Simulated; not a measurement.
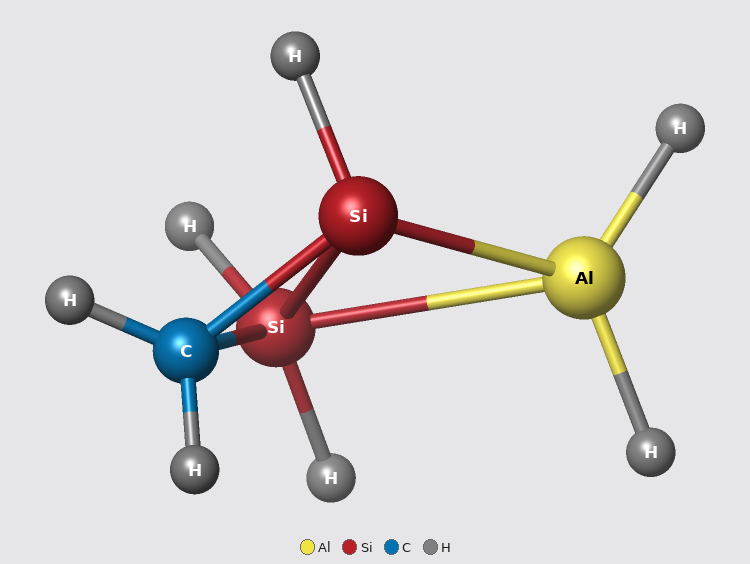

Starting geometry of the run.

Input file:

```yaml
crystal:
  periodic: [false, false, false]
  atoms:
    - {symbol: Al, position_ang: [-1.599916, 1.223285, -0.084994]}
    - {symbol: Si, position_ang: [0.426674, 0.754683, 1.112202]}
    - {symbol: C, position_ang: [1.639302, -0.252772, 0.049770]}
    - {symbol: Si, position_ang: [0.002838, -0.974851, -0.512114]}
    - {symbol: H, position_ang: [-2.908315, 1.147138, 0.806440]}
    - {symbol: H, position_ang: [-1.530370, 1.935340, -1.500394]}
    - {symbol: H, position_ang: [0.150596, -0.170981, 2.263052]}
    - {symbol: H, position_ang: [2.307158, -0.911549, 0.598136]}
    - {symbol: H, position_ang: [2.159558, 0.309601, -0.721906]}
    - {symbol: H, position_ang: [-0.266490, -0.780864, -1.958145]}
    - {symbol: H, position_ang: [-0.315837, -2.336230, -0.031448]}
basis:
  gaussian: {orbitals: def2-SVP}
hamiltonian: {xc: {name: revPBE}, dispersion: d3bjatm}
md: {timestep: 1 fs, n_steps: 50, ensemble: nvt_langevin, temperature: 300, initial_velocities: maxwell_boltzmann, friction: 0.01, seed: 456}
```

Command:

```sh
dft run in.yaml --threads 2 --pin off --events-out ev --progress --plain --max-ram 4352MiB
```

What the program printed (its end):

```
mean field -23488.94042557 eV, -863.2026392639 hartree, gradient 9.5e-6 eV, S^2 0.000000; 1 other end points of the search recorded, 0 dependent functions left out
the calculation of the forces begins
reference -23488.94047938 eV, -863.2026412414 hartree; 27, 27 occupied and 76, 76 virtual orbitals, 1149 factors
md step    50: t =    50.00 fs  T =   266.8 K  F+E_penalty+E_count = -23489.59672317 eV  E_kin = 0.379356 eV  (29 SCF iters, 3 dispersion substeps)
Total energy: -23489.59677698 eV, -863.2267597334 hartree
Atom 0 at    -1.562554     1.270884    -0.033532 Å, force     0.465790    -0.192732     0.016574 eV/Å
Atom 1 at     0.595662     0.749848     1.133189 Å, force    -0.192130     0.410354    -1.076799 eV/Å
Atom 2 at     1.556169    -0.543181     0.033282 Å, force     0.771398    -0.971553     0.585004 eV/Å
Atom 3 at    -0.185238    -0.934065    -0.562090 Å, force    -0.228908     0.220049    -0.918264 eV/Å
Atom 4 at    -2.823592     1.161070     0.908850 Å, force    -0.203931     0.134634     0.235390 eV/Å
Atom 5 at    -1.559452     1.833776    -1.510144 Å, force    -0.053286     0.308754    -0.195779 eV/Å
Atom 6 at     0.154572     0.010844     2.346363 Å, force    -0.052375    -0.527822     0.433285 eV/Å
Atom 7 at     1.957832    -1.440763     0.602869 Å, force    -0.241257     0.760019    -0.229829 eV/Å
Atom 8 at     2.342130    -0.231703    -0.689041 Å, force    -0.368314     0.258186     0.073791 eV/Å
Atom 9 at    -0.479212    -0.839700    -2.093381 Å, force     0.247821     0.090174     0.884822 eV/Å
Atom 10 at    -0.713621    -2.185108     0.000217 Å, force    -0.144808    -0.490063     0.191806 eV/Å
Dipole moment:     0.326508    -0.202337     0.025231 e Å
```

Self-consistency was reached.

Cost: the run behind this (11 atoms in its input) needed 2.5 min of wall time on 2 threads of Intel Xeon Platinum 8259CL. The host was shared with other jobs. The program was a development build.
